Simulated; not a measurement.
# Settings and their price: bare Al-Cu alloy nanowire along [110] (38 atoms)

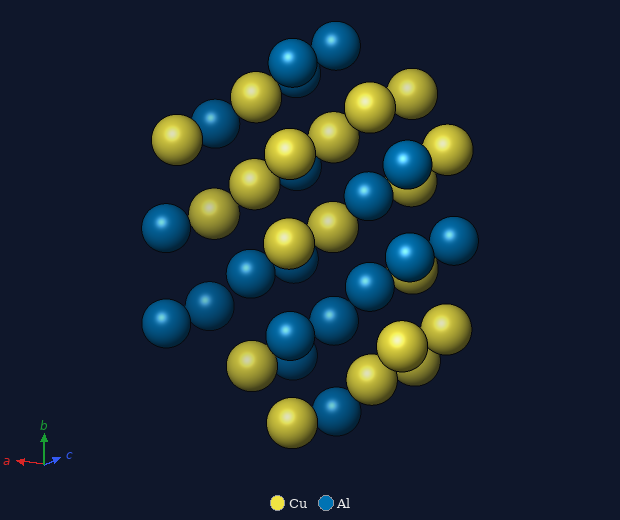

The cell (copper yellow, aluminium blue).

The cell holds 38 atoms: 19 Cu and 19 Al. Its edges and angles: a = 17.100 Å, b = 20.455 Å, c = 5.287 Å, α = 90.0°, β = 90.0°, γ = 90.0°. It derives from Al (fcc) and Cu. Hexagon section of size parameter 5.53 Å cut from fcc Al (a = 4.05 Å) along [110], 2 periods, 9 Å of vacuum, 19 atoms Cu at random; minimised with a classical potential (one cell length free). Vacuum lies along a and b. The structure repeats along c.

Geometry: as built.

Reference run: Kohn-Sham DFT, PBE, PAW (set soft_2), plane waves, cutoff 420 eV, k-mesh 1×1×4, fermi-dirac smearing of 0.1 eV.

| Property | Result |
| --- | --- |
| r.m.s. force component | 0.2003 eV/Å |
| spacing of highest filled and lowest empty level | 0.0632 eV |
| SCF cycles | 11 |
| time | 1.7 min on 4 threads of Arm Neoverse V1, shared host |

Variants, in no order:
A. support functions medium, spacing 0.297 Å
B. support functions medium, spacing 0.343 Å
C. support functions high

Q: Order the variants from the smallest to the largest r.m.s. change of the forces.

C, A, B.

| variant | Δ force, r.m.s. (meV/Å) | share of r.m.s. force (%) |
| --- | --- | --- |
| C. support functions high | 0.686 | 0.342 |
| A. support functions medium, spacing 0.297 Å | 8.28 | 4.13 |
| B. support functions medium, spacing 0.343 Å | 47.7 | 23.8 |

The cell is under 6 Å thick along one periodic direction, so every atom has periodic images of itself close by, which move with it and show among its neighbours and in g(r).

[Hosts, paths, dates, database ids (printed as entryN), source tags and the programs' standing remarks are cut or masked in the printed files.]
